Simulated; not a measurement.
# Geometry relaxation, with input and output: WSeS (part 1 of 3)

WSeS (slab, 6 atoms in the cell), computed with DFT PBE+D3(BJ), scalar-relativistic, plane waves, PAW, PAW set soft_1, no spin polarisation.

The input holds or restrains some coordinates. Forces given for the steps count only the free coordinates.

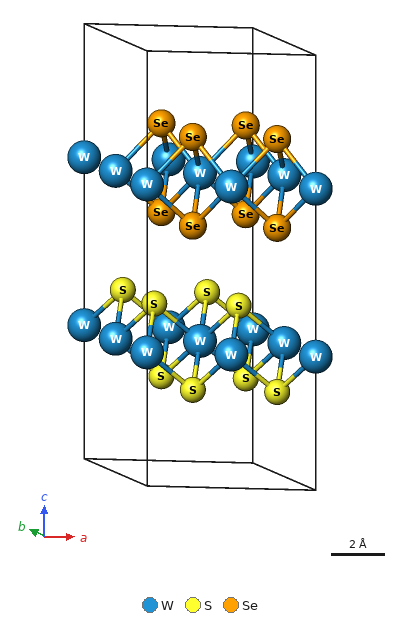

*The input geometry (ball-and-stick view of the 2 × 2 repeat of the cell, with the vacuum cut short, seen slightly off an axis). An atom can appear more than once, as a periodic image.*

Near neighbours in the periodic cell (some may lie outside the picture): W has 6 S at 2.43 Å; S has 3 W at 2.43 Å; W has 6 Se at 2.53 Å; Se has 3 W at 2.53 Å.

## Summary

| quantity | value |
| --- | --- |
| outcome | converged under the restraints of the input |
| electrons treated | 72 |
| free energy | −33519.5875 eV |
| work function, top face | 4.53 eV |
| work function, bottom face | 4.87 eV |
| Fermi energy | 4.278 eV |
| gap on the k-point mesh | none (metallic) |
| final volume | 216.96 Å³ |
| work function (upper face) | 4.53 eV |
| largest force (length of the vector) at the end, held atoms and coordinates included | 0.001 eV/Å |
| hardware | 1 thread of Arm Neoverse V2, 24 GiB of memory available, shared host |
| wall time | 1.9 min |
| peak memory | 0.49 GiB |

## Remarks

Spin–orbit coupling is left out, which matters for W.

## Input
```yaml
crystal:
  lattice:
    - [3.2272148145, 0.0, 0.0]
    - [-1.6136074073, 2.7948500129, 0.0]
    - [0.0, 0.0, 24.0544432358]
  atoms:
    - { symbol: W, position: [0.0, 0.0, 0.2519448161] }
    - { symbol: S, position: [0.3333333333, 0.6666666667, 0.316531676] }
    - { symbol: S, position: [0.6666666667, 0.3333333333, 0.1870756249] }
    - { symbol: W, position: [1.0, 2.0, 0.5202447067] }
    - { symbol: Se, position: [0.6666666667, 1.3333333333, 0.5912083843] }
    - { symbol: Se, position: [0.6666666667, 1.3333333333, 0.4493942196] }
basis:
  ecutwfc: 420
kpoints:
  mp_grid: { grid: [12, 12, 1] }
hamiltonian:
  xc: pbe
  pseudopotentials: { kind: paw, paw: { folder: soft_1 } }
  dispersion: d3bj
scf:
  occupations: { method: gaussian, width: 0.1 }
output:
  forces: true
  eigenvalues: true
  write_density: true
  write_potential: true
  elf: true
  volumetric_format: npy
relax:
  adjacent_minimum: "off"
  f_tol: 0.003
  max_steps: 20
  constraints: [{ site: 2 }, { sites: [0, 1, 3, 4, 5], fix: xy }]
efield:
  axis: 3
  dipole_correction: true
  ramp_width: 0.04
```

Launched with:
```bash
dft run input.yaml --threads 1 --pin off --max-ram 3072MiB --backend cpu --events-out ev --progress --plain --runs-dir out
```

## The program's output
```
Engine: dft, aarch64-unknown-linux-gnu
Pseudopotentials: kind: paw
Pseudopotential: W, paw, valence charge 14, recommended cutoff 420 eV (normal), [file]
Pseudopotential: S, paw, valence charge 6, recommended cutoff 420 eV (normal), [file]
Pseudopotential: Se, paw, valence charge 16, recommended cutoff 420 eV (normal), [file]
Functional definition: PBE
  parameter kappa = 0.804
  parameter beta = 0.06672455060314922
  exchange = pbe_x(kappa = kappa, mu = beta*pi^2/3)
  correlation = pbe_c(beta = beta)
Crystal: 6 atoms, lattice volume = 216.961 Å³
Basis set: ecut = 420 eV, 4317 PW (Γ), exchange–correlation on 48×48×324 points (8 copies of the dense FFT grid, shifted against one another)
Bands: 44, of which v1, the nominal top of the filled ones, is band 36 counted from 1 (35 counted from 0)
Symmetry: 6 space group operations
Space group: P3m1 (ITA 156), of the structure as read, at distance tolerance 6.0e-5 Å
k-points: 19 of 144 (time reversal used)
Non-local potential: W, projectors of the file, l = 0: 3, l = 1: 2, l = 2: 2, l = 3: 1
Non-local potential: S, projectors of the file, l = 0: 2, l = 1: 2, l = 2: 1
Non-local potential: Se, projectors of the file, l = 0: 2, l = 1: 2, l = 2: 3, l = 3: 1
PAW form: soft (Blöchl's): semilocal exchange-correlation on the pseudo side does not see the compensation charge
PAW one-centre angular grid: W, 590 points (default); XC on 64 Gauss nodes
PAW one-centre angular grid: S, 110 points (default); XC on 64 Gauss nodes
PAW one-centre angular grid: Se, 590 points (default); XC on 64 Gauss nodes
Initial wavefunctions: pseudopotential atomic-orbital guess
Functional: x = pbe(κ = 0.804, μ = 0.2195149727645171), c = pbe(β = 0.06672455060314922)
SCF iter   1: F=—  HF=-33520.325843 eV  |F-HF|=—  |Δ(HF+E_count)|=         —  Δρ=3.01e-2  dr2=2.83e0  ethr=3.10e-3  p=0.000 e·Å  D=5.11e-7 V/Å  ΔV_dip=-0.00 eV  dr2_dipole=5.53e-8  V_vac-E_F(+/−)=5.79/5.79 eV  ⟨swp⟩=10.2  Hψ=4104  notcnv=0  defer=2
efield: sawtooth ramp at fractional position 0.8691 (placed from the atoms, in the widest stretch of the axis that holds none; the zero of the levels goes with the place), width 0.0400; the density the first Hamiltonian is built on has a dipole p = 0.000 e·Å; the dipole correction subtracts the counter field D = 5.11e-7 V/Å, which shifts the + side's vacuum level by -0.00 eV against the − side's; the planar-averaged density in the ramp window peaks in size at 2.9e-6 e/Å³
preconditioner: auto → LDOS  [metal: Δε(μ)=0.056 eV  Ē_g=8.703 eV  σ=0.100 eV  W_gap=0.31  n_scr=34 (ndim 8)  ℏωp=15.1 eV  f_vac=0.459  D(μ)=2.47/eV (n_scr^D=10)  β→1.0]
SCF iter   2: F=—  HF=-33521.063558 eV  |F-HF|=—  |Δ(HF+E_count)|=   7.38e-1  Δρ=2.64e-2  dr2=1.19e1  ethr=3.10e-3  p=0.148 e·Å  D=1.24e-1 V/Å  ΔV_dip=-2.98 eV  dr2_dipole=1.01e-2  V_vac-E_F(+/−)=1.55/4.53 eV  ⟨swp⟩=5.0  Hψ=2288  notcnv=0  defer=40  recentre
SCF iter   3: F=—  HF=-33519.781984 eV  |F-HF|=—  |Δ(HF+E_count)|=    1.28e0  Δρ=1.40e-2  dr2=1.40e0  ethr=3.10e-3  p=-0.030 e·Å  D=-2.54e-2 V/Å  ΔV_dip=0.61 eV  dr2_dipole=8.06e-2  V_vac-E_F(+/−)=5.81/5.20 eV  ⟨swp⟩=4.4  Hψ=2337  notcnv=0  defer=52
SCF iter   4: F=—  HF=-33519.727660 eV  |F-HF|=—  |Δ(HF+E_count)|=   5.43e-2  Δρ=8.18e-3  dr2=1.43e0  ethr=1.94e-3  p=0.077 e·Å  D=6.43e-2 V/Å  ΔV_dip=-1.55 eV  dr2_dipole=3.68e-1  V_vac-E_F(+/−)=3.42/4.96 eV  ⟨swp⟩=3.6  Hψ=1365  notcnv=0  defer=54
SCF iter   5: F=—  HF=-33519.583333 eV  |F-HF|=—  |Δ(HF+E_count)|=   1.44e-1  Δρ=3.89e-3  dr2=6.57e-2  ethr=1.94e-3  p=0.023 e·Å  D=1.91e-2 V/Å  ΔV_dip=-0.46 eV  dr2_dipole=2.51e-3  V_vac-E_F(+/−)=4.46/4.92 eV  ⟨swp⟩=3.0  Hψ=1118  notcnv=0  defer=46
SCF iter   6: F=—  HF=-33519.576924 eV  |F-HF|=—  |Δ(HF+E_count)|=   6.41e-3  Δρ=1.88e-3  dr2=1.64e-2  ethr=9.13e-5  p=0.020 e·Å  D=1.63e-2 V/Å  ΔV_dip=-0.39 eV  dr2_dipole=2.30e-3  V_vac-E_F(+/−)=4.48/4.88 eV  ⟨swp⟩=2.0  Hψ=1103  notcnv=0  defer=47
SCF iter   7: F=—  HF=-33519.575953 eV  |F-HF|=—  |Δ(HF+E_count)|=   9.71e-4  Δρ=6.23e-4  dr2=1.81e-3  ethr=2.27e-5  p=0.015 e·Å  D=1.26e-2 V/Å  ΔV_dip=-0.30 eV  dr2_dipole=2.91e-4  V_vac-E_F(+/−)=4.57/4.87 eV  ⟨swp⟩=2.0  Hψ=1004  notcnv=0  defer=47
SCF iter   8: F=—  HF=-33519.575810 eV  |F-HF|=—  |Δ(HF+E_count)|=   1.43e-4  Δρ=1.42e-4  dr2=1.41e-4  ethr=2.51e-6  p=0.013 e·Å  D=1.12e-2 V/Å  ΔV_dip=-0.27 eV  dr2_dipole=4.13e-5  V_vac-E_F(+/−)=4.60/4.88 eV  ⟨swp⟩=2.1  Hψ=1088  notcnv=0  defer=47
SCF iter   9: F=—  HF=-33519.575791 eV  |F-HF|=—  |Δ(HF+E_count)|=   1.89e-5  Δρ=4.45e-5  dr2=2.41e-5  ethr=1.96e-7  p=0.013 e·Å  D=1.09e-2 V/Å  ΔV_dip=-0.26 eV  dr2_dipole=9.23e-6  V_vac-E_F(+/−)=4.62/4.88 eV  ⟨swp⟩=2.0  Hψ=1034  notcnv=0  defer=47
SCF iter  10: F=—  HF=-33519.575791 eV  |F-HF|=—  |Δ(HF+E_count)|=   2.56e-7  Δρ=1.74e-5  dr2=2.39e-6  ethr=3.35e-8  p=0.013 e·Å  D=1.08e-2 V/Å  ΔV_dip=-0.26 eV  dr2_dipole=1.65e-6  V_vac-E_F(+/−)=4.62/4.88 eV  ⟨swp⟩=2.0  Hψ=1070  notcnv=0  defer=47
SCF iter  11: F=—  HF=-33519.575791 eV  |F-HF|=—  |Δ(HF+E_count)|=   1.28e-7  Δρ=6.12e-6  dr2=3.89e-7  ethr=3.32e-9  p=0.013 e·Å  D=1.07e-2 V/Å  ΔV_dip=-0.26 eV  dr2_dipole=1.72e-7  V_vac-E_F(+/−)=4.62/4.88 eV  ⟨swp⟩=2.0  Hψ=1079  notcnv=0  defer=47
SCF iter  12: F=-33519.575791 eV  HF=-33519.575791 eV  |F-HF|=2.09e-8  |Δ(HF+E_count)|=   1.67e-8  Δρ=2.28e-6  dr2=3.96e-8  ethr=3.13e-10  p=0.013 e·Å  D=1.07e-2 V/Å  ΔV_dip=-0.26 eV  dr2_dipole=1.60e-8  V_vac-E_F(+/−)=4.62/4.88 eV  ⟨swp⟩=20.2  Hψ=7192  notcnv=0
SCF 1 converged in 12 iterations: F = -33519.575791 eV  dr2 = 3.96e-8
  greatest PAW one-centre occupation: 1.000 electrons in one spin orbital (limit 2), on the Se atom at site 5 (counted from 0), in its partial waves of l = 2
relax step   1: F+E_penalty+E_count = -33519.57579058 eV  Δ(F+E_penalty+E_count) = +0.000e0 eV  max|allowed force component| = 6.816e-2 eV/Å  Δτ_max = 0.0000 Å  (12 SCF iters, dr2 threshold 2.25e-7 eV, accepted)
Initial density: handed on by an earlier stage of this run
Initial wavefunctions: those handed on with the density
iter 1 solved again at ethr=2.28e-4 eV; its pass at ethr=3.10e-3 eV (dr2=1.64e-1 eV) is discarded
SCF iter   1: F=—  HF=-33519.605882 eV  |F-HF|=—  |Δ(HF+E_count)|=         —  Δρ=9.20e-3  dr2=1.65e-1  ethr=2.28e-4  p=0.013 e·Å  D=1.07e-2 V/Å  ΔV_dip=-0.26 eV  dr2_dipole=1.50e-2  V_vac-E_F(+/−)=4.61/4.87 eV  ⟨swp⟩=1.3  Hψ=3344  notcnv=0  defer=27
efield: sawtooth ramp at fractional position 0.8691 (handed on by an earlier solve), width 0.0400; the density the first Hamiltonian is built on has a dipole p = 0.013 e·Å; the dipole correction subtracts the counter field D = 1.07e-2 V/Å, which shifts the + side's vacuum level by -0.26 eV against the − side's; the planar-averaged density in the ramp window peaks in size at 2.7e-6 e/Å³
preconditioner: auto → LDOS  [metal: Δε(μ)=0.073 eV  Ē_g=8.443 eV  σ=0.100 eV  W_gap=0.38  n_scr=34 (ndim 8)  ℏωp=15.1 eV  f_vac=0.475  D(μ)=2.41/eV (n_scr^D=10)  β→1.0]
SCF iter   2: F=—  HF=-33519.785156 eV  |F-HF|=—  |Δ(HF+E_count)|=   1.79e-1  Δρ=8.58e-3  dr2=1.87e0  ethr=2.28e-4  p=0.075 e·Å  D=6.22e-2 V/Å  ΔV_dip=-1.50 eV  dr2_dipole=3.73e-1  V_vac-E_F(+/−)=3.38/4.87 eV  ⟨swp⟩=3.5  Hψ=1569  notcnv=0  defer=29  recentre
SCF iter   3: F=—  HF=-33519.609897 eV  |F-HF|=—  |Δ(HF+E_count)|=   1.75e-1  Δρ=6.17e-3  dr2=2.53e-1  ethr=2.28e-4  p=-0.003 e·Å  D=-2.46e-3 V/Å  ΔV_dip=0.06 eV  dr2_dipole=4.67e-2  V_vac-E_F(+/−)=4.93/4.87 eV  ⟨swp⟩=3.2  Hψ=1610  notcnv=0  defer=37
SCF iter   4: F=—  HF=-33519.586315 eV  |F-HF|=—  |Δ(HF+E_count)|=   2.36e-2  Δρ=2.26e-3  dr2=1.24e-2  ethr=2.28e-4  p=0.019 e·Å  D=1.62e-2 V/Å  ΔV_dip=-0.39 eV  dr2_dipole=5.43e-5  V_vac-E_F(+/−)=4.49/4.87 eV  ⟨swp⟩=2.0  Hψ=1092  notcnv=0  defer=37
SCF iter   5: F=—  HF=-33519.585541 eV  |F-HF|=—  |Δ(HF+E_count)|=   7.74e-4  Δρ=7.58e-4  dr2=5.21e-4  ethr=1.72e-5  p=0.015 e·Å  D=1.24e-2 V/Å  ΔV_dip=-0.30 eV  dr2_dipole=2.92e-5  V_vac-E_F(+/−)=4.58/4.88 eV  ⟨swp⟩=2.1  Hψ=1125  notcnv=0  defer=37
SCF iter   6: F=—  HF=-33519.585592 eV  |F-HF|=—  |Δ(HF+E_count)|=   5.15e-5  Δρ=1.22e-4  dr2=5.49e-5  ethr=7.23e-7  p=0.016 e·Å  D=1.33e-2 V/Å  ΔV_dip=-0.32 eV  dr2_dipole=4.46e-6  V_vac-E_F(+/−)=4.56/4.88 eV  ⟨swp⟩=2.6  Hψ=1209  notcnv=0  defer=37
SCF iter   7: F=—  HF=-33519.585559 eV  |F-HF|=—  |Δ(HF+E_count)|=   3.39e-5  Δρ=4.93e-5  dr2=5.32e-6  ethr=7.63e-8  p=0.016 e·Å  D=1.30e-2 V/Å  ΔV_dip=-0.31 eV  dr2_dipole=1.86e-6  V_vac-E_F(+/−)=4.56/4.88 eV  ⟨swp⟩=2.1  Hψ=1119  notcnv=0  defer=41
SCF iter   8: F=—  HF=-33519.585559 eV  |F-HF|=—  |Δ(HF+E_count)|=   2.05e-8  Δρ=1.39e-5  dr2=8.21e-7  ethr=7.39e-9  p=0.016 e·Å  D=1.30e-2 V/Å  ΔV_dip=-0.31 eV  dr2_dipole=4.83e-7  V_vac-E_F(+/−)=4.56/4.88 eV  ⟨swp⟩=2.0  Hψ=1108  notcnv=0  defer=41
SCF iter   9: F=-33519.585558 eV  HF=-33519.585559 eV  |F-HF|=1.14e-7  |Δ(HF+E_count)|=   1.48e-9  Δρ=2.04e-6  dr2=7.59e-8  ethr=4.03e-10  p=0.016 e·Å  D=1.31e-2 V/Å  ΔV_dip=-0.31 eV  dr2_dipole=5.63e-8  V_vac-E_F(+/−)=4.56/4.88 eV  ⟨swp⟩=18.6  Hψ=6957  notcnv=0
SCF 2 converged in 9 iterations: F = -33519.585558 eV  dr2 = 7.59e-8
relax step   2: F+E_penalty+E_count = -33519.58555846 eV  Δ(F+E_penalty+E_count) = -9.768e-3 eV  max|allowed force component| = 1.178e-1 eV/Å  Δτ_max = 0.1917 Å  (9 SCF iters, dr2 threshold 2.90e-7 eV, accepted)
SCF iter   1: F=—  HF=-33519.590678 eV  |F-HF|=—  |Δ(HF+E_count)|=         —  Δρ=3.41e-3  dr2=2.18e-2  ethr=2.97e-4  p=0.016 e·Å  D=1.31e-2 V/Å  ΔV_dip=-0.31 eV  dr2_dipole=2.47e-3  V_vac-E_F(+/−)=4.56/4.88 eV  ⟨swp⟩=4.1  Hψ=1957  notcnv=0  defer=43
efield: sawtooth ramp at fractional position 0.8691 (handed on by an earlier solve), width 0.0400; the density the first Hamiltonian is built on has a dipole p = 0.016 e·Å; the dipole correction subtracts the counter field D = 1.31e-2 V/Å, which shifts the + side's vacuum level by -0.31 eV against the − side's; the planar-averaged density in the ramp window peaks in size at 9.4e-7 e/Å³
preconditioner: auto → LDOS  [metal: Δε(μ)=0.099 eV  Ē_g=8.460 eV  σ=0.100 eV  W_gap=0.49  n_scr=34 (ndim 8)  ℏωp=15.1 eV  f_vac=0.477  D(μ)=2.24/eV (n_scr^D=10)  β→1.0]
SCF iter   2: F=—  HF=-33519.615250 eV  |F-HF|=—  |Δ(HF+E_count)|=   2.46e-2  Δρ=3.29e-3  dr2=2.64e-1  ethr=3.03e-5  p=0.040 e·Å  D=3.30e-2 V/Å  ΔV_dip=-0.79 eV  dr2_dipole=5.05e-2  V_vac-E_F(+/−)=4.08/4.87 eV  ⟨swp⟩=2.5  Hψ=1478  notcnv=0  defer=45  recentre
SCF iter   3: F=—  HF=-33519.590658 eV  |F-HF|=—  |Δ(HF+E_count)|=   2.46e-2  Δρ=2.34e-3  dr2=3.37e-2  ethr=3.03e-5  p=0.010 e·Å  D=8.49e-3 V/Å  ΔV_dip=-0.20 eV  dr2_dipole=6.35e-3  V_vac-E_F(+/−)=4.67/4.88 eV  ⟨swp⟩=3.0  Hψ=1288  notcnv=0  defer=45
SCF iter   4: F=—  HF=-33519.587374 eV  |F-HF|=—  |Δ(HF+E_count)|=   3.28e-3  Δρ=8.41e-4  dr2=1.77e-3  ethr=3.03e-5  p=0.018 e·Å  D=1.52e-2 V/Å  ΔV_dip=-0.37 eV  dr2_dipole=5.72e-6  V_vac-E_F(+/−)=4.51/4.87 eV  ⟨swp⟩=2.0  Hψ=988  notcnv=0  defer=44
SCF iter   5: F=—  HF=-33519.587269 eV  |F-HF|=—  |Δ(HF+E_count)|=   1.05e-4  Δρ=2.85e-4  dr2=1.03e-4  ethr=2.46e-6  p=0.017 e·Å  D=1.39e-2 V/Å  ΔV_dip=-0.34 eV  dr2_dipole=9.45e-6  V_vac-E_F(+/−)=4.54/4.87 eV  ⟨swp⟩=2.1  Hψ=1038  notcnv=0  defer=44
SCF iter   6: F=—  HF=-33519.587251 eV  |F-HF|=—  |Δ(HF+E_count)|=   1.74e-5  Δρ=5.80e-5  dr2=2.30e-5  ethr=1.43e-7  p=0.017 e·Å  D=1.40e-2 V/Å  ΔV_dip=-0.34 eV  dr2_dipole=4.38e-6  V_vac-E_F(+/−)=4.54/4.87 eV  ⟨swp⟩=2.0  Hψ=1178  notcnv=0  defer=43
SCF iter   7: F=—  HF=-33519.587249 eV  |F-HF|=—  |Δ(HF+E_count)|=   2.57e-6  Δρ=1.99e-5  dr2=2.29e-6  ethr=3.19e-8  p=0.017 e·Å  D=1.40e-2 V/Å  ΔV_dip=-0.34 eV  dr2_dipole=7.04e-7  V_vac-E_F(+/−)=4.53/4.87 eV  ⟨swp⟩=2.0  Hψ=1006  notcnv=0  defer=43
SCF iter   8: F=-33519.587248 eV  HF=-33519.587249 eV  |F-HF|=4.82e-7  |Δ(HF+E_count)|=  2.69e-10  Δρ=6.92e-6  dr2=4.89e-7  ethr=1.20e-9  p=0.017 e·Å  D=1.41e-2 V/Å  ΔV_dip=-0.34 eV  dr2_dipole=8.54e-8  V_vac-E_F(+/−)=4.53/4.87 eV  ⟨swp⟩=19.7  Hψ=8267  notcnv=0
SCF 3 converged in 8 iterations: F = -33519.587248 eV  dr2 = 4.89e-7
  Residual-converged pass: ⟨swp⟩=1.0  Hψ=912  notcnv=0  max |occ|·‖R‖ = 7.0e-9 eV (tolerance 1.0e-8 eV)  dr2=4.89e-7  dr2_onsite=5.39e-9  max |Δocc| = 2.1e-12
relax step   3: F+E_penalty+E_count = -33519.58724829 eV  Δ(F+E_penalty+E_count) = -1.690e-3 eV  max|allowed force component| = 6.858e-2 eV/Å  Δτ_max = 0.0726 Å  (8 SCF iters, dr2 threshold 8.67e-7 eV, accepted)
SCF iter   1: F=—  HF=-33519.587551 eV  |F-HF|=—  |Δ(HF+E_count)|=         —  Δρ=2.71e-4  dr2=2.25e-4  ethr=1.92e-6  p=0.017 e·Å  D=1.41e-2 V/Å  ΔV_dip=-0.34 eV  dr2_dipole=8.67e-6  V_vac-E_F(+/−)=4.54/4.87 eV  ⟨swp⟩=2.9  Hψ=1725  notcnv=0  defer=15
efield: sawtooth ramp at fractional position 0.8691 (handed on by an earlier solve), width 0.0400; the density the first Hamiltonian is built on has a dipole p = 0.017 e·Å; the dipole correction subtracts the counter field D = 1.41e-2 V/Å, which shifts the + side's vacuum level by -0.34 eV against the − side's; the planar-averaged density in the ramp window peaks in size at 8.6e-7 e/Å³
preconditioner: auto → LDOS  [insulator: Δε(μ)=0.103 eV  Ē_g=8.466 eV  σ=0.100 eV  W_gap=0.50  n_scr=34 (ndim 8)  ℏωp=15.1 eV  f_vac=0.477  D(μ)=2.21/eV (n_scr^D=10)  ε∞_Penn≈4.2  β→1.0]
SCF iter   2: F=—  HF=-33519.587522 eV  |F-HF|=—  |Δ(HF+E_count)|=   2.87e-5  Δρ=1.62e-4  dr2=1.67e-4  ethr=3.13e-7  p=0.016 e·Å  D=1.37e-2 V/Å  ΔV_dip=-0.33 eV  dr2_dipole=3.37e-6  V_vac-E_F(+/−)=4.54/4.87 eV  ⟨swp⟩=2.0  Hψ=1448  notcnv=0  defer=15
SCF iter   3: F=—  HF=-33519.587558 eV  |F-HF|=—  |Δ(HF+E_count)|=   3.51e-5  Δρ=2.12e-4  dr2=4.57e-4  ethr=2.32e-7  p=0.018 e·Å  D=1.47e-2 V/Å  ΔV_dip=-0.35 eV  dr2_dipole=1.07e-5  V_vac-E_F(+/−)=4.52/4.87 eV  ⟨swp⟩=2.1  Hψ=1175  notcnv=0  defer=15  recentre
SCF iter   4: F=—  HF=-33519.587504 eV  |F-HF|=—  |Δ(HF+E_count)|=   5.34e-5  Δρ=6.10e-5  dr2=5.96e-5  ethr=2.32e-7  p=0.016 e·Å  D=1.37e-2 V/Å  ΔV_dip=-0.33 eV  dr2_dipole=1.75e-5  V_vac-E_F(+/−)=4.54/4.87 eV  ⟨swp⟩=2.1  Hψ=1037  notcnv=0  defer=15
SCF iter   5: F=—  HF=-33519.587498 eV  |F-HF|=—  |Δ(HF+E_count)|=   6.41e-6  Δρ=2.32e-5  dr2=4.33e-6  ethr=8.27e-8  p=0.017 e·Å  D=1.40e-2 V/Å  ΔV_dip=-0.34 eV  dr2_dipole=3.48e-7  V_vac-E_F(+/−)=4.53/4.87 eV  ⟨swp⟩=2.0  Hψ=946  notcnv=0  defer=15
SCF iter   6: F=-33519.587497 eV  HF=-33519.587498 eV  |F-HF|=5.87e-7  |Δ(HF+E_count)|=   3.03e-8  Δρ=1.01e-5  dr2=6.42e-7  ethr=2.22e-9  p=0.017 e·Å  D=1.40e-2 V/Å  ΔV_dip=-0.34 eV  dr2_dipole=2.21e-7  V_vac-E_F(+/−)=4.53/4.87 eV  ⟨swp⟩=16.7  Hψ=7448  notcnv=0
SCF 4 converged in 6 iterations: F = -33519.587497 eV  dr2 = 6.42e-7
relax step   4: F+E_penalty+E_count = -33519.58749712 eV  Δ(F+E_penalty+E_count) = -2.488e-4 eV  max|allowed force component| = 5.957e-3 eV/Å  Δτ_max = 0.0084 Å  (6 SCF iters, dr2 threshold 1.60e-6 eV, accepted)
iter 1 solved again at ethr=8.95e-10 eV; its pass at ethr=3.10e-3 eV (dr2=6.44e-7 eV) is discarded
```
